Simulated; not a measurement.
## Molecular dynamics, with input and output: CH₅O (charge +1) (part 1 of 2)

- system: CH₅O, charge +1
- method: RKS BLYP/6-31G*

It belongs to a series of runs on one base structure; here: dynamics from the start.

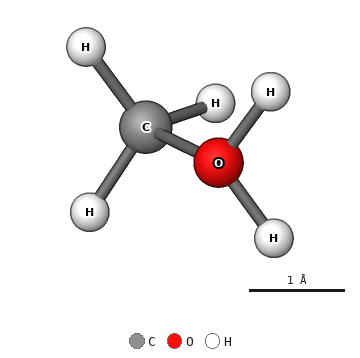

Fig. 1: The starting structure (ball-and-stick view, seen at a tilt).

**Input**
```yaml
crystal:
  periodic: [false, false, false]
  atoms:
    - { symbol: C, position_ang: [-0.322051, -0.46068, -0.3463] }
    - { symbol: O, position_ang: [0.307648, 0.513789, 0.677011] }
    - { symbol: H, position_ang: [-0.014629, -1.449502, 0.009367] }
    - { symbol: H, position_ang: [-1.399062, -0.297805, -0.235423] }
    - { symbol: H, position_ang: [0.063043, -0.209319, -1.341592] }
    - { symbol: H, position_ang: [0.06832, 1.462927, 0.509661] }
    - { symbol: H, position_ang: [1.296721, 0.4406, 0.727286] }
total_charge: 1
basis:
  gaussian: { orbitals: "6-31G*" }
hamiltonian:
  xc: blyp
md:
  timestep: 0.5
  n_steps: 100
  ensemble: nvt_nose_hoover
  temperature: 300.0
  initial_velocities: maxwell_boltzmann
  seed: 604722
  nose_hoover: { tau: 300.0, chain_length: 1 }
  temperature_schedule:
    - { n_steps: 25, end_temperature: 300.0 }
    - { n_steps: 75, end_temperature: 600.0 }
```

Run on 1 thread of Arm Neoverse V2, 24 GiB of memory available, shared host.

Run as:
```bash
dft run input.yaml --threads 1 --pin off --max-ram 2048MiB --backend cpu --events-out ev --progress --plain --runs-dir out
```

**Log**
```
Engine: dft, aarch64-unknown-linux-gnu
Functional definition: BLYP
  parameter beta = 0.0042
  parameter a = 0.04918
  parameter b = 0.132
  parameter c = 0.2533
  parameter d = 0.349
  exchange = b88_x(beta = beta)
  correlation = lyp_c(a = a, b = b, c = c, d = d)
534 factors; their error is unknown
mean field evaluation 1: about -3142.3195 eV, gradient 8.5e1 eV
mean field evaluation 2: about -3119.2186 eV, gradient 1.4e2 eV
mean field evaluation 4: about -3155.5554 eV, gradient 8.8e0 eV
mean field evaluation 8: about -3155.6903 eV, gradient 2.0e-2 eV
mean field -3155.69028311 eV, -115.9694789007 hartree, gradient 6.7e-5 eV, S^2 0.000000; 0 other end points of the search recorded, 0 dependent functions left out
the calculation of the forces begins
reference -3155.69046213 eV, -115.9694854795 hartree; 9, 9 occupied and 31, 31 virtual orbitals, 534 factors
md step     0: t =     0.00 fs  T =   300.0 K (target 300.0 K)  F+E_penalty+E_count = -3155.69028311 eV  E_kin = 0.193890 eV  conserved = -3155.49639311 eV  (21 SCF iters)
these checks for a lower state are left out or cut short: starts, cluster_reference, orbital_swaps, neighbouring_geometries, increment
534 factors; their error is unknown
mean field evaluation 16: about -3155.6833 eV, gradient 1.8e-1 eV
mean field -3155.68340275 eV, -115.9692260519 hartree, gradient 2.1e-5 eV, S^2 0.000000; 0 other end points of the search recorded, 0 dependent functions left out
the calculation of the forces begins
reference -3155.68358140 eV, -115.9692326173 hartree; 9, 9 occupied and 31, 31 virtual orbitals, 534 factors
md step     1: t =     0.50 fs  T =   289.6 K (target 300.0 K)  F+E_penalty+E_count = -3155.68340275 eV  E_kin = 0.187148 eV  conserved = -3155.49625518 eV  (26 SCF iters)
[... from here on the SCF iterations and repeated set-up lines of each step are left out, up to the last step ...]
md step     2: t =     1.00 fs  T =   261.1 K (target 300.0 K)  F+E_penalty+E_count = -3155.66470734 eV  E_kin = 0.168780 eV  conserved = -3155.49592707 eV  (26 SCF iters)
md step     3: t =     1.50 fs  T =   222.4 K (target 300.0 K)  F+E_penalty+E_count = -3155.63928668 eV  E_kin = 0.143767 eV  conserved = -3155.49551966 eV  (26 SCF iters)
md step     4: t =     2.00 fs  T =   183.1 K (target 300.0 K)  F+E_penalty+E_count = -3155.61351284 eV  E_kin = 0.118355 eV  conserved = -3155.49515811 eV  (26 SCF iters)
md step     5: t =     2.50 fs  T =   151.8 K (target 300.0 K)  F+E_penalty+E_count = -3155.59306996 eV  E_kin = 0.098128 eV  conserved = -3155.49494331 eV  (26 SCF iters)
md step     6: t =     3.00 fs  T =   133.7 K (target 300.0 K)  F+E_penalty+E_count = -3155.58136050 eV  E_kin = 0.086441 eV  conserved = -3155.49492130 eV  (25 SCF iters)
md step     7: t =     3.50 fs  T =   129.5 K (target 300.0 K)  F+E_penalty+E_count = -3155.57876559 eV  E_kin = 0.083694 eV  conserved = -3155.49507409 eV  (26 SCF iters)
md step     8: t =     4.00 fs  T =   135.5 K (target 300.0 K)  F+E_penalty+E_count = -3155.58290940 eV  E_kin = 0.087579 eV  conserved = -3155.49533452 eV  (26 SCF iters)
md step     9: t =     4.50 fs  T =   145.6 K (target 300.0 K)  F+E_penalty+E_count = -3155.58970924 eV  E_kin = 0.094101 eV  conserved = -3155.49561388 eV  (26 SCF iters)
md step    10: t =     5.00 fs  T =   153.1 K (target 300.0 K)  F+E_penalty+E_count = -3155.59478908 eV  E_kin = 0.098970 eV  conserved = -3155.49582639 eV  (26 SCF iters)
md step    11: t =     5.50 fs  T =   153.1 K (target 300.0 K)  F+E_penalty+E_count = -3155.59486240 eV  E_kin = 0.098967 eV  conserved = -3155.49590447 eV  (26 SCF iters)
md step    12: t =     6.00 fs  T =   143.9 K (target 300.0 K)  F+E_penalty+E_count = -3155.58881346 eV  E_kin = 0.093014 eV  conserved = -3155.49581078 eV  (26 SCF iters)
md step    13: t =     6.50 fs  T =   128.0 K (target 300.0 K)  F+E_penalty+E_count = -3155.57825560 eV  E_kin = 0.082713 eV  conserved = -3155.49555646 eV  (26 SCF iters)
md step    14: t =     7.00 fs  T =   111.6 K (target 300.0 K)  F+E_penalty+E_count = -3155.56729617 eV  E_kin = 0.072096 eV  conserved = -3155.49521669 eV  (26 SCF iters)
md step    15: t =     7.50 fs  T =   102.7 K (target 300.0 K)  F+E_penalty+E_count = -3155.56130035 eV  E_kin = 0.066395 eV  conserved = -3155.49492427 eV  (26 SCF iters)
md step    16: t =     8.00 fs  T =   108.3 K (target 300.0 K)  F+E_penalty+E_count = -3155.56480996 eV  E_kin = 0.070010 eV  conserved = -3155.49482123 eV  (23 SCF iters)
md step    17: t =     8.50 fs  T =   130.6 K (target 300.0 K)  F+E_penalty+E_count = -3155.57937867 eV  E_kin = 0.084420 eV  conserved = -3155.49498356 eV  (26 SCF iters)
md step    18: t =     9.00 fs  T =   165.7 K (target 300.0 K)  F+E_penalty+E_count = -3155.60244457 eV  E_kin = 0.107104 eV  conserved = -3155.49536907 eV  (26 SCF iters)
md step    19: t =     9.50 fs  T =   204.5 K (target 300.0 K)  F+E_penalty+E_count = -3155.62799591 eV  E_kin = 0.132199 eV  conserved = -3155.49583163 eV  (26 SCF iters)
md step    20: t =    10.00 fs  T =   236.2 K (target 300.0 K)  F+E_penalty+E_count = -3155.64880551 eV  E_kin = 0.152652 eV  conserved = -3155.49619529 eV  (26 SCF iters)
md step    21: t =    10.50 fs  T =   252.0 K (target 300.0 K)  F+E_penalty+E_count = -3155.65913536 eV  E_kin = 0.162849 eV  conserved = -3155.49633590 eV  (26 SCF iters)
md step    22: t =    11.00 fs  T =   248.3 K (target 300.0 K)  F+E_penalty+E_count = -3155.65667516 eV  E_kin = 0.160508 eV  conserved = -3155.49622528 eV  (26 SCF iters)
md step    23: t =    11.50 fs  T =   227.7 K (target 300.0 K)  F+E_penalty+E_count = -3155.64302394 eV  E_kin = 0.147164 eV  conserved = -3155.49592562 eV  (26 SCF iters)
md step    24: t =    12.00 fs  T =   196.9 K (target 300.0 K)  F+E_penalty+E_count = -3155.62276439 eV  E_kin = 0.127285 eV  conserved = -3155.49555207 eV  (26 SCF iters)
md step    25: t =    12.50 fs  T =   164.9 K (target 300.0 K)  F+E_penalty+E_count = -3155.60169061 eV  E_kin = 0.106545 eV  conserved = -3155.49522515 eV  (26 SCF iters)
md step    26: t =    13.00 fs  T =   139.2 K (target 302.0 K)  F+E_penalty+E_count = -3155.58492446 eV  E_kin = 0.089979 eV  conserved = -3155.49503099 eV  (26 SCF iters)
md step    27: t =    13.50 fs  T =   124.8 K (target 306.0 K)  F+E_penalty+E_count = -3155.57554648 eV  E_kin = 0.080636 eV  conserved = -3155.49500090 eV  (26 SCF iters)
md step    28: t =    14.00 fs  T =   122.3 K (target 310.0 K)  F+E_penalty+E_count = -3155.57406989 eV  E_kin = 0.079051 eV  conserved = -3155.49511468 eV  (26 SCF iters)
md step    29: t =    14.50 fs  T =   129.2 K (target 314.0 K)  F+E_penalty+E_count = -3155.57872747 eV  E_kin = 0.083508 eV  conserved = -3155.49532017 eV  (26 SCF iters)
md step    30: t =    15.00 fs  T =   140.6 K (target 318.0 K)  F+E_penalty+E_count = -3155.58628524 eV  E_kin = 0.090838 eV  conserved = -3155.49555464 eV  (26 SCF iters)
md step    31: t =    15.50 fs  T =   150.7 K (target 322.0 K)  F+E_penalty+E_count = -3155.59305393 eV  E_kin = 0.097411 eV  conserved = -3155.49575714 eV  (25 SCF iters)
md step    32: t =    16.00 fs  T =   154.9 K (target 326.0 K)  F+E_penalty+E_count = -3155.59589109 eV  E_kin = 0.100141 eV  conserved = -3155.49587188 eV  (26 SCF iters)
md step    33: t =    16.50 fs  T =   150.7 K (target 330.0 K)  F+E_penalty+E_count = -3155.59310564 eV  E_kin = 0.097382 eV  conserved = -3155.49585369 eV  (26 SCF iters)
md step    34: t =    17.00 fs  T =   138.6 K (target 334.0 K)  F+E_penalty+E_count = -3155.58514922 eV  E_kin = 0.089601 eV  conserved = -3155.49568549 eV  (22 SCF iters)
md step    35: t =    17.50 fs  T =   123.1 K (target 338.0 K)  F+E_penalty+E_count = -3155.57482084 eV  E_kin = 0.079562 eV  conserved = -3155.49540362 eV  (26 SCF iters)
md step    36: t =    18.00 fs  T =   110.9 K (target 342.0 K)  F+E_penalty+E_count = -3155.56662652 eV  E_kin = 0.071669 eV  conserved = -3155.49510897 eV  (26 SCF iters)
md step    37: t =    18.50 fs  T =   108.9 K (target 346.0 K)  F+E_penalty+E_count = -3155.56517578 eV  E_kin = 0.070396 eV  conserved = -3155.49493799 eV  (26 SCF iters)
md step    38: t =    19.00 fs  T =   121.1 K (target 350.0 K)  F+E_penalty+E_count = -3155.57309266 eV  E_kin = 0.078264 eV  conserved = -3155.49499347 eV  (26 SCF iters)
md step    39: t =    19.50 fs  T =   146.0 K (target 354.0 K)  F+E_penalty+E_count = -3155.58948028 eV  E_kin = 0.094377 eV  conserved = -3155.49527763 eV  (26 SCF iters)
md step    40: t =    20.00 fs  T =   177.0 K (target 358.0 K)  F+E_penalty+E_count = -3155.60991338 eV  E_kin = 0.114417 eV  conserved = -3155.49568136 eV  (26 SCF iters)
md step    41: t =    20.50 fs  T =   204.6 K (target 362.0 K)  F+E_penalty+E_count = -3155.62810491 eV  E_kin = 0.132261 eV  conserved = -3155.49604172 eV  (26 SCF iters)
md step    42: t =    21.00 fs  T =   220.3 K (target 366.0 K)  F+E_penalty+E_count = -3155.63839751 eV  E_kin = 0.142386 eV  conserved = -3155.49622426 eV  (26 SCF iters)
md step    43: t =    21.50 fs  T =   219.6 K (target 370.0 K)  F+E_penalty+E_count = -3155.63784657 eV  E_kin = 0.141898 eV  conserved = -3155.49617792 eV  (26 SCF iters)
md step    44: t =    22.00 fs  T =   203.2 K (target 374.0 K)  F+E_penalty+E_count = -3155.62704879 eV  E_kin = 0.131352 eV  conserved = -3155.49594107 eV  (26 SCF iters)
md step    45: t =    22.50 fs  T =   176.8 K (target 378.0 K)  F+E_penalty+E_count = -3155.60959042 eV  E_kin = 0.114238 eV  conserved = -3155.49561162 eV  (26 SCF iters)
md step    46: t =    23.00 fs  T =   147.8 K (target 382.0 K)  F+E_penalty+E_count = -3155.59055259 eV  E_kin = 0.095521 eV  conserved = -3155.49530266 eV  (26 SCF iters)
md step    47: t =    23.50 fs  T =   123.7 K (target 386.0 K)  F+E_penalty+E_count = -3155.57475579 eV  E_kin = 0.079937 eV  conserved = -3155.49510111 eV  (26 SCF iters)
md step    48: t =    24.00 fs  T =   109.3 K (target 390.0 K)  F+E_penalty+E_count = -3155.56538464 eV  E_kin = 0.070632 eV  conserved = -3155.49504424 eV  (27 SCF iters)
md step    49: t =    24.50 fs  T =   106.1 K (target 394.0 K)  F+E_penalty+E_count = -3155.56336889 eV  E_kin = 0.068549 eV  conserved = -3155.49512049 eV  (27 SCF iters)
md step    50: t =    25.00 fs  T =   112.2 K (target 398.0 K)  F+E_penalty+E_count = -3155.56752482 eV  E_kin = 0.072546 eV  conserved = -3155.49528898 eV  (26 SCF iters)
md step    51: t =    25.50 fs  T =   123.8 K (target 402.0 K)  F+E_penalty+E_count = -3155.57517993 eV  E_kin = 0.080000 eV  conserved = -3155.49550079 eV  (24 SCF iters)
md step    52: t =    26.00 fs  T =   135.5 K (target 406.0 K)  F+E_penalty+E_count = -3155.58296492 eV  E_kin = 0.087590 eV  conserved = -3155.49570785 eV  (26 SCF iters)
md step    53: t =    26.50 fs  T =   142.5 K (target 410.0 K)  F+E_penalty+E_count = -3155.58761687 eV  E_kin = 0.092101 eV  conserved = -3155.49586134 eV  (26 SCF iters)
md step    54: t =    27.00 fs  T =   141.2 K (target 414.0 K)  F+E_penalty+E_count = -3155.58678795 eV  E_kin = 0.091236 eV  conserved = -3155.49591140 eV  (26 SCF iters)
md step    55: t =    27.50 fs  T =   130.6 K (target 418.0 K)  F+E_penalty+E_count = -3155.57983298 eV  E_kin = 0.084386 eV  conserved = -3155.49581976 eV  (26 SCF iters)
md step    56: t =    28.00 fs  T =   113.2 K (target 422.0 K)  F+E_penalty+E_count = -3155.56835890 eV  E_kin = 0.073156 eV  conserved = -3155.49558812 eV  (26 SCF iters)
md step    57: t =    28.50 fs  T =    94.8 K (target 426.0 K)  F+E_penalty+E_count = -3155.55612340 eV  E_kin = 0.061237 eV  conserved = -3155.49528264 eV  (26 SCF iters)
md step    58: t =    29.00 fs  T =    82.5 K (target 430.0 K)  F+E_penalty+E_count = -3155.54794979 eV  E_kin = 0.053328 eV  conserved = -3155.49502722 eV  (26 SCF iters)
md step    59: t =    29.50 fs  T =    82.4 K (target 434.0 K)  F+E_penalty+E_count = -3155.54780365 eV  E_kin = 0.053267 eV  conserved = -3155.49495115 eV  (26 SCF iters)
md step    60: t =    30.00 fs  T =    96.2 K (target 438.0 K)  F+E_penalty+E_count = -3155.55683744 eV  E_kin = 0.062148 eV  conserved = -3155.49511479 eV  (26 SCF iters)
md step    61: t =    30.50 fs  T =   119.9 K (target 442.0 K)  F+E_penalty+E_count = -3155.57250456 eV  E_kin = 0.077477 eV  conserved = -3155.49546501 eV  (26 SCF iters)
md step    62: t =    31.00 fs  T =   145.4 K (target 446.0 K)  F+E_penalty+E_count = -3155.58938801 eV  E_kin = 0.093985 eV  conserved = -3155.49585639 eV  (26 SCF iters)
md step    63: t =    31.50 fs  T =   163.7 K (target 450.0 K)  F+E_penalty+E_count = -3155.60142545 eV  E_kin = 0.105774 eV  conserved = -3155.49612369 eV  (26 SCF iters)
md step    64: t =    32.00 fs  T =   168.3 K (target 454.0 K)  F+E_penalty+E_count = -3155.60444023 eV  E_kin = 0.108772 eV  conserved = -3155.49616101 eV  (26 SCF iters)
md step    65: t =    32.50 fs  T =   158.3 K (target 458.0 K)  F+E_penalty+E_count = -3155.59778051 eV  E_kin = 0.102328 eV  conserved = -3155.49596577 eV  (26 SCF iters)
md step    66: t =    33.00 fs  T =   138.1 K (target 462.0 K)  F+E_penalty+E_count = -3155.58438483 eV  E_kin = 0.089285 eV  conserved = -3155.49563154 eV  (26 SCF iters)
md step    67: t =    33.50 fs  T =   115.5 K (target 466.0 K)  F+E_penalty+E_count = -3155.56937069 eV  E_kin = 0.074622 eV  conserved = -3155.49529722 eV  (26 SCF iters)
md step    68: t =    34.00 fs  T =    98.1 K (target 470.0 K)  F+E_penalty+E_count = -3155.55791006 eV  E_kin = 0.063392 eV  conserved = -3155.49508067 eV  (27 SCF iters)
md step    69: t =    34.50 fs  T =    91.2 K (target 474.0 K)  F+E_penalty+E_count = -3155.55340044 eV  E_kin = 0.058944 eV  conserved = -3155.49503218 eV  (28 SCF iters)
md step    70: t =    35.00 fs  T =    96.1 K (target 478.0 K)  F+E_penalty+E_count = -3155.55663747 eV  E_kin = 0.062093 eV  conserved = -3155.49513291 eV  (24 SCF iters)
md step    71: t =    35.50 fs  T =   110.4 K (target 482.0 K)  F+E_penalty+E_count = -3155.56604907 eV  E_kin = 0.071325 eV  conserved = -3155.49532659 eV  (27 SCF iters)
md step    72: t =    36.00 fs  T =   129.4 K (target 486.0 K)  F+E_penalty+E_count = -3155.57854179 eV  E_kin = 0.083608 eV  conserved = -3155.49555437 eV  (27 SCF iters)
md step    73: t =    36.50 fs  T =   147.5 K (target 490.0 K)  F+E_penalty+E_count = -3155.59044465 eV  E_kin = 0.095316 eV  conserved = -3155.49576885 eV  (27 SCF iters)
md step    74: t =    37.00 fs  T =   159.4 K (target 494.0 K)  F+E_penalty+E_count = -3155.59831419 eV  E_kin = 0.103049 eV  conserved = -3155.49592872 eV  (27 SCF iters)
md step    75: t =    37.50 fs  T =   161.4 K (target 498.0 K)  F+E_penalty+E_count = -3155.59964232 eV  E_kin = 0.104339 eV  conserved = -3155.49599154 eV  (26 SCF iters)
md step    76: t =    38.00 fs  T =   152.2 K (target 502.0 K)  F+E_penalty+E_count = -3155.59354275 eV  E_kin = 0.098335 eV  conserved = -3155.49591981 eV  (26 SCF iters)
md step    77: t =    38.50 fs  T =   133.6 K (target 506.0 K)  F+E_penalty+E_count = -3155.58129725 eV  E_kin = 0.086325 eV  conserved = -3155.49570632 eV  (26 SCF iters)
md step    78: t =    39.00 fs  T =   111.0 K (target 510.0 K)  F+E_penalty+E_count = -3155.56639580 eV  E_kin = 0.071749 eV  conserved = -3155.49540089 eV  (27 SCF iters)
md step    79: t =    39.50 fs  T =    91.8 K (target 514.0 K)  F+E_penalty+E_count = -3155.55369061 eV  E_kin = 0.059346 eV  conserved = -3155.49511476 eV  (27 SCF iters)
md step    80: t =    40.00 fs  T =    82.7 K (target 518.0 K)  F+E_penalty+E_count = -3155.54764983 eV  E_kin = 0.053454 eV  conserved = -3155.49498042 eV  (27 SCF iters)
md step    81: t =    40.50 fs  T =    86.7 K (target 522.0 K)  F+E_penalty+E_count = -3155.55034303 eV  E_kin = 0.056063 eV  conserved = -3155.49507906 eV  (26 SCF iters)
md step    82: t =    41.00 fs  T =   101.6 K (target 526.0 K)  F+E_penalty+E_count = -3155.56023963 eV  E_kin = 0.065672 eV  conserved = -3155.49538283 eV  (26 SCF iters)
md step    83: t =    41.50 fs  T =   120.3 K (target 530.0 K)  F+E_penalty+E_count = -3155.57266695 eV  E_kin = 0.077745 eV  conserved = -3155.49575643 eV  (26 SCF iters)
md step    84: t =    42.00 fs  T =   134.2 K (target 534.0 K)  F+E_penalty+E_count = -3155.58188103 eV  E_kin = 0.086714 eV  conserved = -3155.49602452 eV  (26 SCF iters)
md step    85: t =    42.50 fs  T =   137.0 K (target 538.0 K)  F+E_penalty+E_count = -3155.58373917 eV  E_kin = 0.088558 eV  conserved = -3155.49606291 eV  (26 SCF iters)
md step    86: t =    43.00 fs  T =   127.9 K (target 542.0 K)  F+E_penalty+E_count = -3155.57760037 eV  E_kin = 0.082645 eV  conserved = -3155.49586060 eV  (26 SCF iters)
md step    87: t =    43.50 fs  T =   111.3 K (target 546.0 K)  F+E_penalty+E_count = -3155.56650707 eV  E_kin = 0.071914 eV  conserved = -3155.49552117 eV  (27 SCF iters)
md step    88: t =    44.00 fs  T =    95.0 K (target 550.0 K)  F+E_penalty+E_count = -3155.55562566 eV  E_kin = 0.061370 eV  conserved = -3155.49520322 eV  (27 SCF iters)
```

Cost: the BLYP/6-31G* dynamics run behind this (7 atoms in its input) took 67 s of wall time on one thread of Arm Neoverse V2. The machine was shared with other jobs. The program was a development build.
